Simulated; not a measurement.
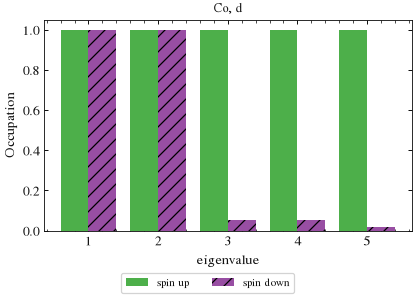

Eigenvalues of the local occupation matrix of the d shell (Löwdin-orthogonalised atomic projectors).

The material is CsCoF$_{3}$, space group Pm-3m, 5 atoms in the cell, a structure borrowed from another compound.

Level of theory: DFT with r2SCAN, PAW plane waves, Ueff = 6.94 eV on Co d, spin-polarised, 6×6×6 k mesh, 500 eV cutoff.

What configuration do these occupations show?

Counting eigenvalues over 0.6 as filled, Co has 7 filled d states (d⁷), 5 up and 2 down, high spin; the eigenvalues sum to 7.1. The small eigenvalues come from mixing with neighbours' orbitals.

The structure was built from a prototype or by substitution, so it need not be a known phase. The cell is at 5 GPa in this functional.

The run behind this (5 atoms in its input) took 3.1 min of wall time on one thread (processor not recorded). The program was a development build.
